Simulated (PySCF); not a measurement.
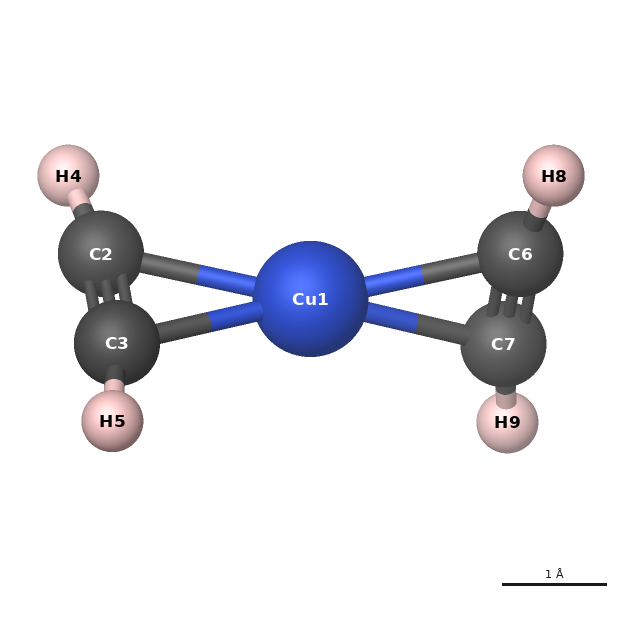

The view is orthographic, and the bar gives the scale. State: charge +1, singlet. Computed geometry: PBE0-D3(BJ)/def2-SVP optimisation. No frequency run is at hand to confirm it as a minimum.

Give an XYZ file in the frame of the picture: x to the right, y up, z towards the viewer, origin at the mean of the atomic positions.

```xyz
9
C4H4Cu
Cu   0.00   0.00   0.00
C   -2.03   0.44  -0.06
C   -1.88  -0.43   0.80
H   -2.35   1.19  -0.77
H   -1.92  -1.19   1.58
C    2.03   0.43   0.05
C    1.87  -0.44  -0.79
H    2.36   1.19   0.76
H    1.91  -1.20  -1.57
```

Time and hardware: the PBE0-D3(BJ)/def2-SVP geometry optimisation behind this (9 atoms in its input) took 75 s (wall time) on one thread of Arm Neoverse V1, with a peak memory of 0.42 GiB. The host was shared with other jobs.
